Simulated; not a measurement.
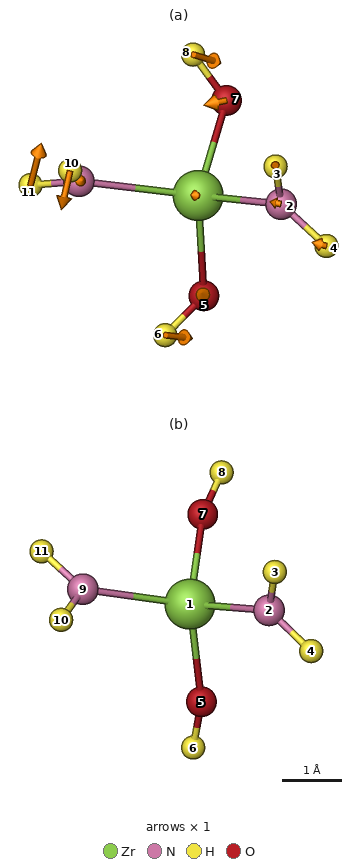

The structure of ZrN2H6O2 before (top) and after (bottom) a relaxation, at one scale. The orange arrows give the displacements, at their true length.

Style: ball-and-stick. Shown at a tilt.

The run prepares the start of a later molecular dynamics calculation, from a guessed geometry.

The calculation used RKS BHLYP-D4/def2-SVP.

The input:
```yaml
crystal:
  periodic: [false, false, false]
  atoms:
    - { symbol: Zr, position_ang: [0.0, 0.0, 0.0] }
    - { symbol: "N", position_ang: [0.0, 0.0, 2.21] }
    - { symbol: H, position_ang: [-0.877, -0.2713, 2.74] }
    - { symbol: H, position_ang: [0.877, 0.2713, 2.74] }
    - { symbol: O, position_ang: [1.952, 0.0, -0.6893] }
    - { symbol: H, position_ang: [2.2684, -0.9521, -0.806] }
    - { symbol: O, position_ang: [-0.975, 1.6891, -0.6893] }
    - { symbol: H, position_ang: [-1.9328, 1.4584, -0.9117] }
    - { symbol: "N", position_ang: [-1.0409, -1.8034, -0.7359] }
    - { symbol: H, position_ang: [-1.5759, -2.4197, -0.0595] }
    - { symbol: H, position_ang: [-1.0055, -2.0526, -1.7656] }
basis:
  gaussian: { orbitals: def2-SVP }
hamiltonian:
  xc: { name: BHLYP }
  dispersion: d4
relax:
  f_tol: 0.02
  max_steps: 40
```

Command:
```bash
dft run input.yaml --threads 2 --pin off --max-ram 3072MiB --backend cpu --events-out ev --progress --plain --runs-dir out
```

Describe what moved and what it gained.

H11 moves most after the best rigid fit: 0.93 Å. Largest moves by element: H 0.93 Å, O 0.44 Å, N 0.22 Å, Zr 0.18 Å. Among the contacts that change: Zr1–N2 2.210 → 2.047 Å, Zr1–O5 2.070 → 1.933 Å, O5–H6 1.010 → 0.948 Å, N2–H3 1.060 → 1.011 Å. Bond angles that change, for instance: Zr1–O7–H8 109.5° → 166.5°, Zr1–O5–H6 109.5° → 165.1°, H10–N9–H11 120.0° → 108.2°. Among other motions, groups turn about Zr1–N9 by about 55°. The energy falls by 1.767 eV in 16 accepted moves (18 points after the start). The largest force component goes from 2.8 to 0.019 eV/Å. The line search rejected the trial steps at points 8, 10 of the run, counted from 0. The forces were under the threshold at step 15 (counted from 0), but the run went on from there.

The BHLYP-D4/def2-SVP relaxation behind this (11 atoms in its input) took 2.2 min on 2 threads of Arm Neoverse N1, with a peak memory of 0.28 GiB. The host was shared with other jobs. The program was a development build.
